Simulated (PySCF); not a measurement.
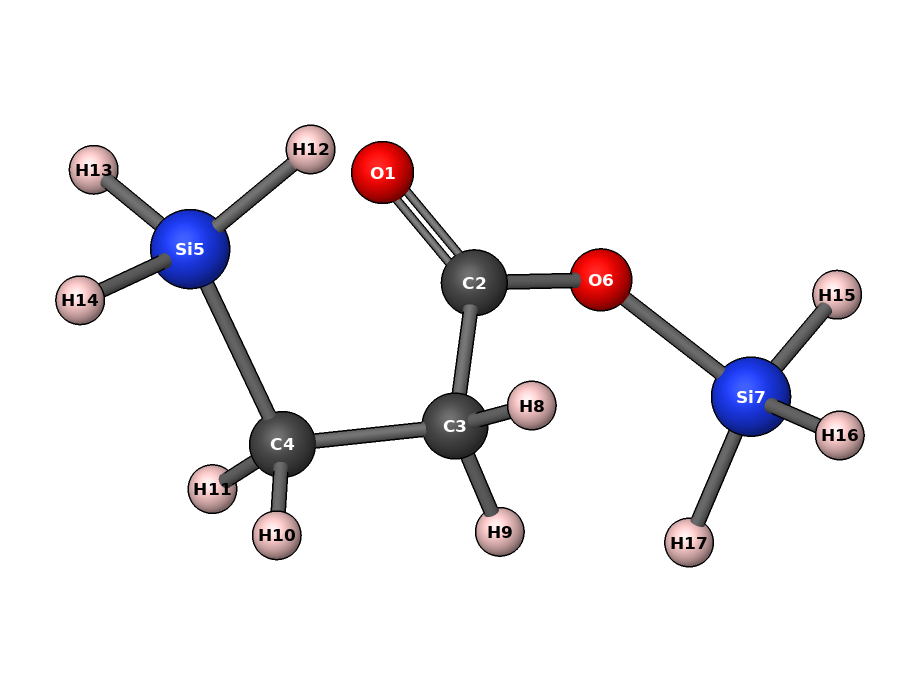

The questions are on isotropic NMR shieldings of the C atoms. Geometry: an end point of a reaction path computed with GFN2-xTB. Properties computed with GIAO PBE0/pcSseg-1 NMR shielding, non-relativistic, gas phase (PySCF 2.14.0).

List the isotropic NMR shieldings of the C atoms.

| atom | σ (ppm) |
| --- | --- |
| C2 | 7.9 |
| C3 | 153.2 |
| C4 | 180.6 |

The PBE0/pcSseg-1 NMR shielding run behind this (17 atoms in its input) took 18 s (wall time) on one thread of AMD EPYC 9R14, with a peak memory of 0.82 GiB. The host was shared, so the time is rough.
